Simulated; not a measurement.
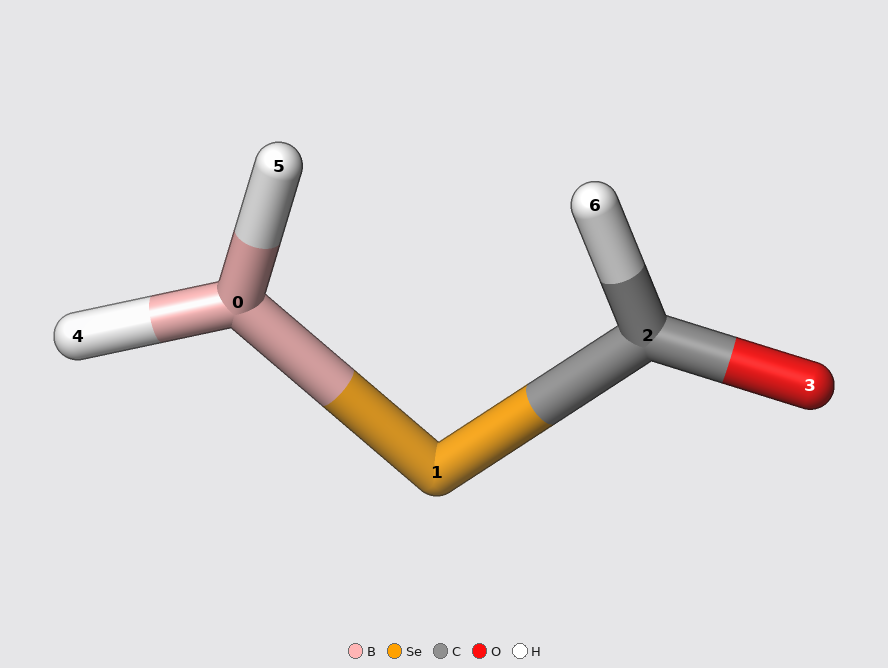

Starting geometry of the run. Atoms are numbered from 0, in the order of the input.

Input:

```yaml
crystal:
  periodic: [false, false, false]
  atoms:
    - {symbol: B, position_ang: [-0.591629, 1.267328, 0.194145]}
    - {symbol: Se, position_ang: [-0.900463, -0.504479, 0.802385]}
    - {symbol: C, position_ang: [0.579703, -1.339493, -0.173392]}
    - {symbol: O, position_ang: [0.828620, -2.495738, -0.126646]}
    - {symbol: H, position_ang: [-1.314961, 2.130096, 0.576210]}
    - {symbol: H, position_ang: [0.318148, 1.465568, -0.553383]}
    - {symbol: H, position_ang: [1.141682, -0.591181, -0.765019]}
basis:
  gaussian: {orbitals: def2-SVP}
hamiltonian: {xc: {name: r2SCAN}}
md: {timestep: 1 fs, n_steps: 20, ensemble: nvt_langevin, temperature: 1500, initial_velocities: maxwell_boltzmann, friction: 0.01, seed: 865}
```

Command:

```sh
dft run in.yaml --threads 2 --pin off --events-out ev --progress --plain --max-ram 4352MiB
```

Output (its end):

```
mean field -69144.55658753 eV, -2541.0155867280 hartree, gradient 1.9e-5 eV, S^2 0.000000; 1 other end points of the search recorded, 0 dependent functions left out
the calculation of the forces begins
reference -69144.55659532 eV, -2541.0155870143 hartree; 28, 28 occupied and 61, 61 virtual orbitals, 975 factors
md step    20: t =    20.00 fs  T =  1208.7 K  F+E_penalty+E_count = -69144.55658753 eV  E_kin = 1.093686 eV  (29 SCF iters)
Total energy: -69144.55659532 eV, -2541.0155870143 hartree
Atom 0 at    -0.407121     1.274612     0.346348 Å, force     2.363385     1.237882    -1.204913 eV/Å
Atom 1 at    -0.957585    -0.463620     0.716347 Å, force    -0.127863    -0.896692     0.138437 eV/Å
Atom 2 at     0.645107    -1.490549    -0.159510 Å, force    -1.035843     6.851616    -0.823898 eV/Å
Atom 3 at     0.817039    -2.588602     0.036101 Å, force     1.103150    -5.456294     0.614252 eV/Å
Atom 4 at    -0.858669     2.269222     0.981624 Å, force     0.357107    -0.934842    -0.935548 eV/Å
Atom 5 at     0.695486     1.319410    -0.570089 Å, force    -2.191047     0.172712     1.878815 eV/Å
Atom 6 at     1.277139    -0.673127    -0.707668 Å, force    -0.468888    -0.974383     0.332855 eV/Å
Dipole moment:     0.104725     0.097480    -0.133001 e Å
```

The calculation finished and met its thresholds.

The run behind this (7 atoms in its input) took 65 s on 2 threads of Arm Neoverse V1. The host was shared, so the time is rough. The program was a development build.
